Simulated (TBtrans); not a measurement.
# Eigenchannels: two Zn atoms in a carbon chain

The transmission of two Zn atoms in a carbon chain is taken apart here into eigenchannels, independent ways through the junction (PBE in SIESTA and TBtrans, DZP basis). They are numbered by size at each energy, so that one number can stand for different waves at different energies. Both spins are treated alike.

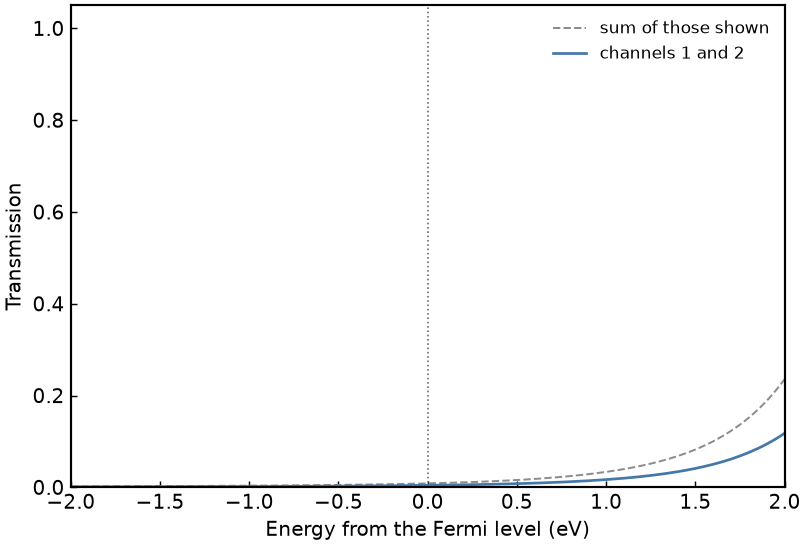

The leads are straight, evenly spaced chains, which a free chain of such atoms needn't be.

Values given without a source come from calculations.

Cost of the run (TBtrans, transmission, PBE, ZnC8, 18 atoms, k-mesh 1×1×2, basis DZP, transverse mesh 1×1): 5.7 s of wall time on 2 MPI ranks of Arm Neoverse V1, shared host. The earlier runs whose files it reads are not counted.
